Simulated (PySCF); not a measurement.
Geometry relaxation, with input and output: Si4N2H11F

The run: geometry relaxation of Si4N2H11F, SMILES F[Si]([SiH3])(N[SiH3])N[SiH3]. Method and program: PBE0-D3(BJ)/def2-SVP geometry optimisation, gas phase (PySCF 2.14.0).

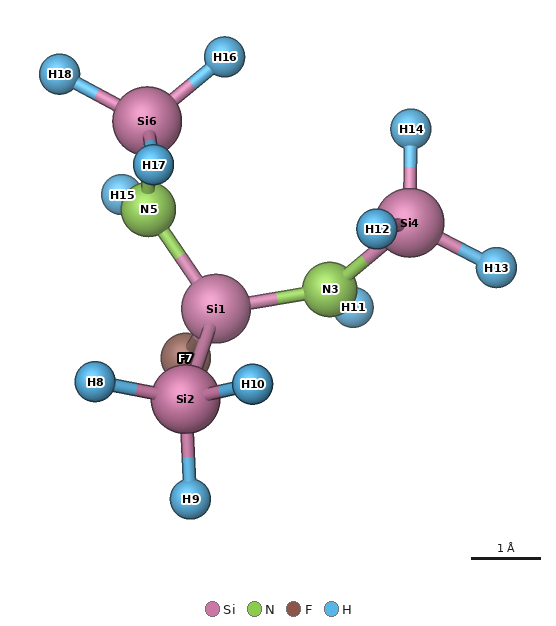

Figure 1. The starting structure (ball-and-stick view, seen at a tilt; atoms are numbered from 1 in the order of the input).

## The input
```
{"job": {"xc": "PBE0", "basis": "def2-SVP", "d3": "d3bj", "grid": 2, "kind": "geom", "shake": 0.01}, "charge": 0, "multiplicity": 1}
Si    -0.543985    -0.945720     0.421712
Si    -2.043019     0.591912     1.285320
N      0.996243    -0.832036     1.112559
Si     2.247028     0.409257     0.970772
N     -0.555744    -0.925600    -1.324162
Si    -0.143035     0.382669    -2.379958
F     -0.970062    -2.459887     0.750095
H     -3.099540     0.944976     0.345452
H     -2.705974     0.115271     2.522702
H     -1.389319     1.858443     1.664382
H      1.343375    -1.705469     1.506753
H      1.492565     1.662773     0.796268
H      2.950600     0.389082     2.214265
H      3.101820     0.174116    -0.152228
H     -0.542671    -1.847341    -1.731047
H      1.311626     0.554505    -2.526365
H     -0.716403     1.595663    -1.788681
H     -0.752277     0.043029    -3.661925
```

The first line tells a small driver script what to run in PySCF; the rest is the geometry in Å.

Command:
```bash
OMP_NUM_THREADS=1 python <driver script> task.json out
```

## What the program printed
```
step   0  E = -1372.83920790  max force = 0.040588
step   1  E = -1372.84963305  max force = 0.009353
step   2  E = -1372.85034417  max force = 0.003765
step   3  E = -1372.85082612  max force = 0.002371
step   4  E = -1372.85163812  max force = 0.006545
step   5  E = -1372.85260211  max force = 0.009465
step   6  E = -1372.85365453  max force = 0.006680
step   7  E = -1372.85488132  max force = 0.002223
step   8  E = -1372.85505330  max force = 0.001786
step   9  E = -1372.85520069  max force = 0.000904
step  10  E = -1372.85527457  max force = 0.001288
step  11  E = -1372.85533649  max force = 0.000894
step  12  E = -1372.85538676  max force = 0.000512
step  13  E = -1372.85539774  max force = 0.000412
optimisation converged
```

## Trajectory as extended XYZ (Å, eV, eV/Å), 12 of the 14 frames kept, from step=0 to step=13
```
18
Properties=species:S:1:pos:R:3:forces:R:3 step=0 energy=-37356.85763
Si   -0.5440   -0.9457    0.4217   -0.1885   0.1040  -1.2134
Si   -2.0430    0.5919    1.2853    0.0456   0.1290   0.3706
N     0.9962   -0.8320    1.1126    1.3708   0.3818   0.5434
Si    2.2470    0.4093    0.9708   -2.0871  -0.5992   0.1209
N    -0.5557   -0.9256   -1.3242   -0.1105   0.4436   0.7609
Si   -0.1430    0.3827   -2.3800   -0.1937  -0.5689   0.3466
F    -0.9701   -2.4599    0.7501   -0.4752  -0.8623   0.3572
H    -3.0995    0.9450    0.3454   -0.5189   0.0708  -0.5662
H    -2.7060    0.1153    2.5227   -0.0281  -0.2769   0.2096
H    -1.3893    1.8584    1.6644    0.3396   0.3307   0.0438
H     1.3434   -1.7055    1.5068   -0.1279  -0.0332  -0.0363
H     1.4926    1.6628    0.7963   -0.0193   0.4507  -0.1179
H     2.9506    0.3891    2.2143    0.8736   0.1388   1.0308
H     3.1018    0.1741   -0.1522    0.9205  -0.0963  -0.9472
H    -0.5427   -1.8473   -1.7310    0.0392  -0.4483  -0.1665
H     1.3116    0.5545   -2.5264    0.4740   0.1858  -0.1597
H    -0.7164    1.5957   -1.7887   -0.1520   0.5384   0.1394
H    -0.7523    0.0430   -3.6619   -0.1621   0.1115  -0.7159
18
Properties=species:S:1:pos:R:3:forces:R:3 step=1 energy=-37357.14131
Si   -0.5432   -0.9131    0.3975   -0.4810   0.0584   0.1303
Si   -2.0537    0.6958    1.2020    0.1022  -0.0405  -0.0464
N     0.9507   -0.7882    1.2523    0.1634  -0.0989   0.0449
Si    2.1461    0.4722    1.1465    0.0391   0.1118  -0.0824
N    -0.4686   -0.8675   -1.3294    0.0550  -0.1775  -0.1034
Si   -0.1341    0.4693   -2.3974    0.0977   0.1303  -0.0469
F    -1.0797   -2.4133    0.7771    0.0905   0.1541  -0.1272
H    -3.1319    0.9831    0.2069   -0.0143   0.0024   0.0234
H    -2.6692    0.1600    2.4577    0.0157   0.0407  -0.0180
H    -1.3328    1.9684    1.5222   -0.0448  -0.0096   0.0018
H     1.2626   -1.6674    1.6604    0.0153  -0.0070   0.0195
H     1.4398    1.7694    0.9086   -0.0287  -0.0668   0.0142
H     2.9430    0.5331    2.3987   -0.0017   0.0152   0.1756
H     3.1202    0.2854    0.0335    0.0598  -0.0373  -0.1221
H    -0.3724   -1.7928   -1.7495    0.0522   0.0493   0.0035
H     1.3345    0.7084   -2.6045   -0.0668  -0.0128   0.0253
H    -0.7109    1.7091   -1.7889   -0.0045  -0.0705   0.0307
H    -0.7319    0.2334   -3.7475   -0.0491  -0.0411   0.0772
18
Properties=species:S:1:pos:R:3:forces:R:3 step=2 energy=-37357.16066
Si   -0.5431   -0.9187    0.3928   -0.1936  -0.0480   0.0809
Si   -2.0492    0.7055    1.1621    0.0517   0.0103  -0.0350
N     0.9580   -0.7935    1.2480    0.0864  -0.0735   0.0002
Si    2.1665    0.4557    1.1222    0.0286   0.0003  -0.0174
N    -0.4556   -0.8999   -1.3345    0.0558  -0.0220   0.0043
Si   -0.1508    0.4863   -2.3441   -0.0177   0.0119  -0.1073
F    -1.0763   -2.4147    0.7758    0.0144   0.0468  -0.0198
H    -3.1295    0.9764    0.1651   -0.0102  -0.0106   0.0091
H    -2.6671    0.2008    2.4270    0.0072   0.0058   0.0122
H    -1.3363    1.9857    1.4615   -0.0106   0.0047  -0.0020
H     1.2609   -1.6652    1.6794   -0.0147   0.0026  -0.0007
H     1.4547    1.7369    0.8355   -0.0111   0.0013  -0.0082
H     2.9283    0.5537    2.4024   -0.0227   0.0206   0.0218
H     3.1582    0.2292    0.0229    0.0018  -0.0122   0.0026
H    -0.3279   -1.8155   -1.7652    0.0600   0.0524   0.0269
H     1.3058    0.7834   -2.5310   -0.0072   0.0044   0.0037
H    -0.7786    1.6676   -1.6784    0.0034  -0.0044   0.0244
H    -0.7492    0.2719   -3.6949   -0.0213   0.0095   0.0042
18
Properties=species:S:1:pos:R:3:forces:R:3 step=4 energy=-37357.19587
Si   -0.5134   -0.9270    0.3952    0.3366   0.0248  -0.0997
Si   -1.9937    0.7338    1.1064   -0.1196   0.0454   0.0571
N     0.9709   -0.8638    1.3052   -0.0803   0.0046  -0.1438
Si    2.2007    0.3620    1.1391   -0.0624  -0.1045   0.0900
N    -0.3252   -0.8659   -1.3259    0.0496   0.1825   0.0927
Si   -0.2639    0.5514   -2.3428   -0.1781  -0.0980   0.1388
F    -1.0760   -2.4183    0.7175   -0.1484  -0.1424   0.0891
H    -3.0726    0.9945    0.1055   -0.0125  -0.0203   0.0086
H    -2.6263    0.2722    2.3804    0.0097  -0.0218   0.0237
H    -1.2816    2.0161    1.3909    0.0439   0.0049  -0.0308
H     1.2140   -1.7140    1.8096   -0.0429   0.0305  -0.0021
H     1.5034    1.5702    0.6058    0.0238   0.0328  -0.0309
H     2.7963    0.6654    2.4817    0.0274   0.0017  -0.1349
H     3.2985   -0.0092    0.1825   -0.0375   0.0359   0.1050
H    -0.0379   -1.7430   -1.7531    0.0939  -0.0664  -0.0150
H     1.1141    1.0828   -2.5664    0.0537  -0.0129  -0.0456
H    -1.0507    1.5978   -1.6236    0.0231   0.0568  -0.0490
H    -0.8877    0.2407   -3.6614    0.0202   0.0465  -0.0531
18
Properties=species:S:1:pos:R:3:forces:R:3 step=5 energy=-37357.22210
Si   -0.4913   -0.9137    0.3881    0.4867   0.1114  -0.1575
Si   -1.9688    0.7485    1.0980   -0.1995  -0.0194   0.1141
N     0.9621   -0.9223    1.3530   -0.1129   0.0615  -0.2613
Si    2.2333    0.2560    1.1681   -0.1311  -0.0146   0.0644
N    -0.1833   -0.7645   -1.3098    0.0335   0.1579   0.1032
Si   -0.3684    0.6070   -2.3772   -0.1561  -0.1321   0.2387
F    -1.0875   -2.4053    0.6271   -0.2263  -0.1764   0.1098
H    -3.0733    0.9989    0.1235   -0.0136  -0.0128   0.0136
H    -2.5757    0.2931    2.3880    0.0208  -0.0181   0.0144
H    -1.2569    2.0336    1.3685    0.0699   0.0051  -0.0600
H     1.1237   -1.7426    1.9306   -0.0466   0.0099   0.0397
H     1.6231    1.3572    0.3620    0.0588   0.0372   0.0036
H     2.6573    0.7974    2.5015    0.0695  -0.0542  -0.1208
H     3.4333   -0.2647    0.4308   -0.0383   0.0365   0.0999
H     0.2929   -1.5694   -1.7105    0.0863  -0.0722  -0.0243
H     0.9055    1.3372   -2.6449    0.0687  -0.0219  -0.0576
H    -1.2975    1.5446   -1.6804    0.0087   0.0487  -0.0567
H    -0.9597    0.1548   -3.6699    0.0216   0.0535  -0.0634
18
Properties=species:S:1:pos:R:3:forces:R:3 step=6 energy=-37357.25074
Si   -0.4885   -0.8913    0.3673    0.3435   0.1447  -0.1269
Si   -1.9844    0.7440    1.1072   -0.1402  -0.0549   0.0985
N     0.9527   -0.9198    1.3425   -0.0665   0.0050  -0.2047
Si    2.2724    0.2100    1.2091   -0.1380   0.0728  -0.0201
N    -0.1283   -0.6982   -1.3119    0.0285   0.0698   0.0401
Si   -0.4279    0.6183   -2.4205   -0.0810  -0.0753   0.1615
F    -1.1007   -2.3829    0.5846   -0.1648  -0.1054   0.0805
H    -3.1335    0.9655    0.1788   -0.0072  -0.0012   0.0028
H    -2.5275    0.2874    2.4259    0.0271  -0.0023  -0.0015
H    -1.2747    2.0401    1.3335    0.0417   0.0042  -0.0581
H     1.0560   -1.7239    1.9544   -0.0268  -0.0024   0.0799
H     1.7883    1.2870    0.2916    0.0439   0.0027   0.0205
H     2.6114    0.8232    2.5320    0.0527  -0.0573  -0.0277
H     3.5123   -0.3945    0.6254   -0.0087  -0.0022   0.0468
H     0.4458   -1.4526   -1.6863    0.0513  -0.0178  -0.0072
H     0.7978    1.4175   -2.7235    0.0412  -0.0274  -0.0357
H    -1.4156    1.5220   -1.7618   -0.0066   0.0106  -0.0161
H    -0.9871    0.0937   -3.7018    0.0099   0.0364  -0.0326
18
Properties=species:S:1:pos:R:3:forces:R:3 step=7 energy=-37357.28412
Si   -0.4683   -0.8310    0.3060   -0.0475  -0.0153   0.0435
Si   -2.0087    0.7347    1.1066    0.0173  -0.0430   0.0101
N     0.9377   -0.9200    1.3094    0.0063  -0.0624  -0.0579
Si    2.3439    0.1034    1.2865    0.0498   0.1143  -0.0003
N     0.0108   -0.5313   -1.3172    0.0620  -0.0541  -0.0446
Si   -0.5567    0.6267   -2.4896    0.0371   0.0813  -0.1087
F    -1.1335   -2.3139    0.4772   -0.0345   0.0192  -0.0236
H    -3.2532    0.8736    0.2922    0.0039   0.0044  -0.0016
H    -2.3880    0.3007    2.4883    0.0138   0.0195  -0.0073
H    -1.3172    2.0592    1.1999   -0.0410   0.0154  -0.0157
H     0.9018   -1.6613    2.0050    0.0224   0.0327   0.0625
H     2.1759    1.0733    0.1641   -0.0155  -0.0434  -0.0012
H     2.5178    0.8795    2.5494   -0.0204   0.0034   0.0861
H     3.5979   -0.6804    1.0813    0.0436  -0.0546  -0.0361
H     0.7934   -1.1125   -1.6229   -0.0625   0.0444   0.0224
H     0.5257    1.5891   -2.8689   -0.0165  -0.0243   0.0073
H    -1.6812    1.3902   -1.8755   -0.0043  -0.0311   0.0336
H    -1.0295   -0.0344   -3.7453   -0.0141  -0.0064   0.0317
18
Properties=species:S:1:pos:R:3:forces:R:3 step=8 energy=-37357.28880
Si   -0.4542   -0.8129    0.2882   -0.0500  -0.0023   0.0538
Si   -2.0139    0.7325    1.0929    0.0438  -0.0202  -0.0124
N     0.9499   -0.9042    1.2946    0.0027  -0.0853  -0.0057
Si    2.3806    0.0864    1.3264    0.0294   0.0626  -0.0155
N     0.0311   -0.4974   -1.3303    0.0298  -0.0194  -0.0168
Si   -0.5986    0.6215   -2.5102    0.0352   0.0623  -0.0918
F    -1.1269   -2.2945    0.4562    0.0138   0.0434  -0.0348
H    -3.2772    0.8307    0.3020   -0.0010  -0.0063  -0.0014
H    -2.3538    0.3165    2.4899    0.0070   0.0178   0.0002
H    -1.3541    2.0756    1.1438   -0.0395   0.0120  -0.0025
H     0.8846   -1.6289    2.0060    0.0126   0.0105   0.0527
H     2.2925    1.0425    0.1848   -0.0144  -0.0183  -0.0110
H     2.5166    0.8669    2.5934   -0.0282   0.0047   0.0458
H     3.6186   -0.7396    1.1898    0.0235  -0.0300  -0.0280
H     0.8413   -1.0416   -1.6286   -0.0405   0.0186   0.0099
H     0.4461    1.6093   -2.9256   -0.0163  -0.0146   0.0097
H    -1.7363    1.3526   -1.8802    0.0059  -0.0220   0.0220
H    -1.0778   -0.0698   -3.7467   -0.0136  -0.0136   0.0261
18
Properties=species:S:1:pos:R:3:forces:R:3 step=9 energy=-37357.29282
Si   -0.4417   -0.7961    0.2816   -0.0274  -0.0261   0.0465
Si   -2.0151    0.7317    1.0937    0.0393   0.0122  -0.0214
N     0.9582   -0.9146    1.2932   -0.0101  -0.0419  -0.0142
Si    2.3965    0.0671    1.3401    0.0258  -0.0046   0.0225
N     0.0587   -0.4535   -1.3281   -0.0009   0.0261   0.0180
Si   -0.6149    0.6224   -2.5264    0.0035  -0.0036  -0.0028
F    -1.1314   -2.2729    0.4225    0.0171   0.0276  -0.0308
H    -3.2948    0.7878    0.3257   -0.0046  -0.0194  -0.0078
H    -2.3199    0.3337    2.5034    0.0016   0.0099   0.0085
H    -1.3979    2.0955    1.1093   -0.0185   0.0075   0.0035
H     0.8722   -1.6170    2.0256   -0.0066   0.0193   0.0004
H     2.3455    0.9851    0.1664    0.0005   0.0088   0.0002
H     2.4966    0.8759    2.5961   -0.0053  -0.0032  -0.0161
H     3.6278   -0.7808    1.2583   -0.0084   0.0162  -0.0099
H     0.8931   -0.9636   -1.6146    0.0030  -0.0267  -0.0093
H     0.3990    1.6225   -2.9804    0.0006   0.0008   0.0039
H    -1.7595    1.3320   -1.8853   -0.0017   0.0058   0.0053
H    -1.1035   -0.1095   -3.7345   -0.0079  -0.0088   0.0036
18
Properties=species:S:1:pos:R:3:forces:R:3 step=11 energy=-37357.29651
Si   -0.4321   -0.8022    0.2927    0.0020  -0.0094  -0.0031
Si   -2.0084    0.7344    1.0796   -0.0175   0.0272  -0.0062
N     0.9738   -0.9252    1.2947    0.0266   0.0017  -0.0127
Si    2.3986    0.0802    1.3335   -0.0238  -0.0410   0.0080
N     0.0533   -0.4764   -1.3255    0.0124   0.0460   0.0077
Si   -0.6108    0.6228   -2.5084   -0.0129  -0.0404   0.0431
F    -1.1315   -2.2726    0.4350    0.0034  -0.0118   0.0098
H    -3.2900    0.7323    0.3109   -0.0010  -0.0169   0.0042
H    -2.3045    0.3750    2.5017    0.0030  -0.0003   0.0046
H    -1.4365    2.1172    1.0546    0.0097  -0.0043  -0.0012
H     0.8961   -1.6194    2.0355   -0.0176   0.0089  -0.0050
H     2.3047    1.0227    0.1824    0.0002   0.0185   0.0058
H     2.5020    0.8567    2.6092    0.0135   0.0003  -0.0198
H     3.6447   -0.7393    1.2008   -0.0105   0.0168   0.0036
H     0.8569   -1.0234   -1.6315    0.0076  -0.0175  -0.0072
H     0.4291    1.5760   -3.0005    0.0057   0.0041  -0.0074
H    -1.6999    1.3817   -1.8275    0.0007   0.0136  -0.0136
H    -1.1768   -0.0951   -3.6906   -0.0015   0.0047  -0.0106
18
Properties=species:S:1:pos:R:3:forces:R:3 step=12 energy=-37357.29788
Si   -0.4296   -0.8034    0.3004   -0.0144  -0.0037  -0.0241
Si   -2.0098    0.7344    1.0788   -0.0153   0.0134   0.0014
N     0.9813   -0.9288    1.2924    0.0263   0.0114   0.0155
Si    2.3969    0.0884    1.3283   -0.0088  -0.0094  -0.0030
N     0.0509   -0.4828   -1.3200    0.0214   0.0107  -0.0037
Si   -0.6072    0.6176   -2.5037   -0.0066  -0.0081   0.0025
F    -1.1299   -2.2727    0.4488   -0.0026  -0.0154   0.0106
H    -3.2982    0.6898    0.3224    0.0027  -0.0024   0.0032
H    -2.2862    0.3999    2.5112    0.0019  -0.0018  -0.0014
H    -1.4601    2.1248    1.0201    0.0069  -0.0042  -0.0019
H     0.9047   -1.6188    2.0370   -0.0067   0.0009   0.0016
H     2.2792    1.0544    0.1987   -0.0056   0.0049   0.0002
H     2.5125    0.8444    2.6139    0.0053   0.0032   0.0066
H     3.6501   -0.7120    1.1644    0.0048  -0.0024  -0.0041
H     0.8406   -1.0473   -1.6325   -0.0077   0.0040   0.0016
H     0.4494    1.5387   -3.0225   -0.0007  -0.0021  -0.0037
H    -1.6667    1.4151   -1.8199   -0.0007  -0.0002  -0.0001
H    -1.2091   -0.0960   -3.6713   -0.0003   0.0012  -0.0012
18
Properties=species:S:1:pos:R:3:forces:R:3 step=13 energy=-37357.29818
Si   -0.4279   -0.8039    0.3031   -0.0118  -0.0043  -0.0212
Si   -2.0098    0.7350    1.0776   -0.0036   0.0013   0.0026
N     0.9851   -0.9267    1.2929    0.0101   0.0096   0.0189
Si    2.3973    0.0945    1.3282    0.0000   0.0035  -0.0075
N     0.0496   -0.4867   -1.3192    0.0152   0.0007   0.0029
Si   -0.6091    0.6124   -2.5032   -0.0045   0.0015  -0.0115
F    -1.1257   -2.2741    0.4574   -0.0011  -0.0061   0.0055
H    -3.2997    0.6791    0.3248    0.0012   0.0028   0.0014
H    -2.2808    0.4080    2.5129    0.0009  -0.0012  -0.0017
H    -1.4635    2.1261    1.0087    0.0031  -0.0017  -0.0016
H     0.9101   -1.6175    2.0368   -0.0032  -0.0002   0.0024
H     2.2660    1.0737    0.2112   -0.0043   0.0003   0.0000
H     2.5220    0.8370    2.6208    0.0010  -0.0007   0.0086
H     3.6526   -0.6982    1.1446    0.0055  -0.0034  -0.0063
H     0.8341   -1.0569   -1.6343   -0.0047   0.0061   0.0030
H     0.4502    1.5247   -3.0322   -0.0017  -0.0034  -0.0009
H    -1.6600    1.4202   -1.8182   -0.0009  -0.0036   0.0036
H    -1.2218   -0.1011   -3.6654   -0.0010  -0.0013   0.0019
```

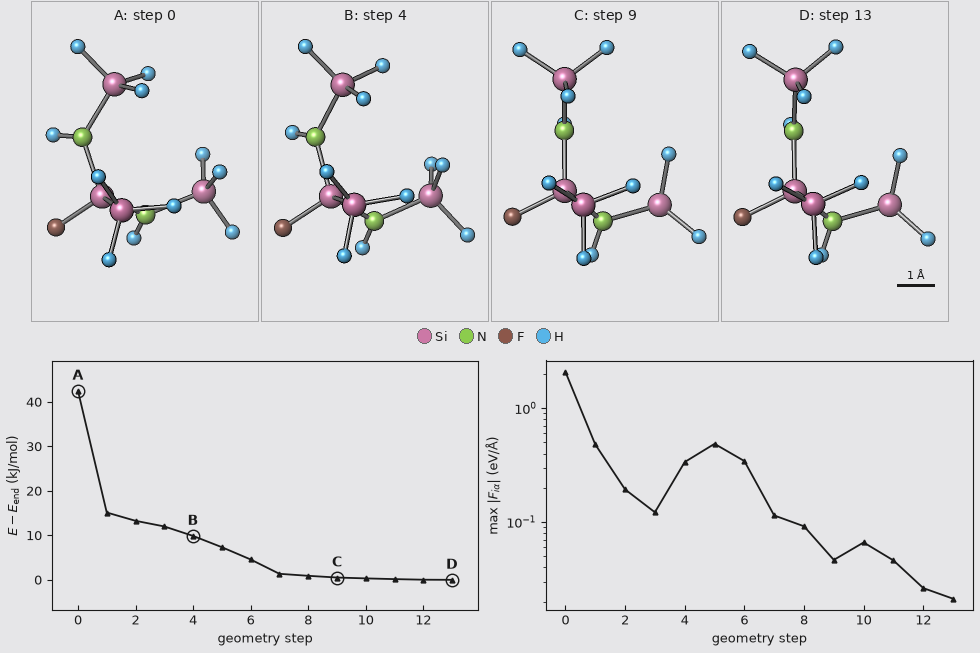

Figure 2. Frames of the relaxation (ball-and-stick view, seen at a tilt) above the curves, on which the letters mark them (steps are counted from 0).

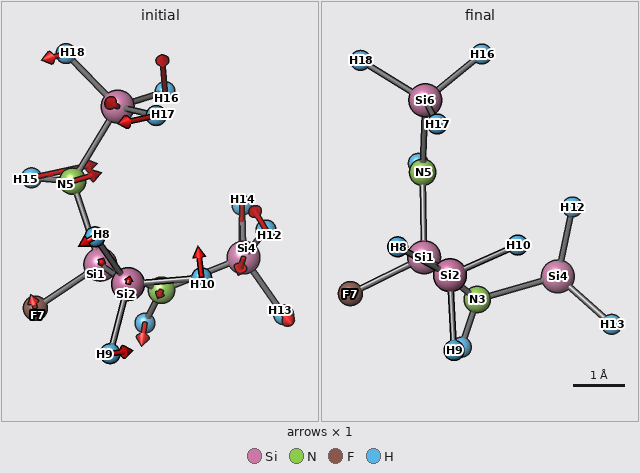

Figure 3. Before (left) and after (right) the relaxation, at one scale (ball-and-stick view, seen at a tilt). The red arrows give the displacements, at true length. The largest move after the best rigid fit is that of H14, 1.62 Å. By element the largest moves are H 1.62 Å, N 0.66 Å, Si 0.58 Å, F 0.33 Å. Among the contacts that change: Si4–H13 1.429 → 1.496 Å, Si1–N3 1.692 → 1.730 Å, Si2–H8 1.457 → 1.495 Å, Si6–H18 1.459 → 1.495 Å. Among the angles that change: N5–Si1–F7 102.3° → 111.9°, N5–Si6–H18 105.1° → 112.4°, N3–Si4–H13 105.6° → 112.1°. Over 13 geometry steps the energy falls by 42.5 kJ/mol. Largest force component: 2.1 eV/Å at the start, 0.021 eV/Å at the end. (Atoms are counted from 1 in the order of the input.)

## Results in brief

| quantity | value |
| --- | --- |
| outcome | converged |
| total energy | −1372.855398 hartree |
| dipole moment | 1.38 D |
| point group | C1 |
| hardware | 1 CPU thread, shared host |
| wall time | 4.4 min |
| peak memory | 0.85 GiB |

Hardware used: one thread of Arm Neoverse V2. The machine was shared with other jobs.
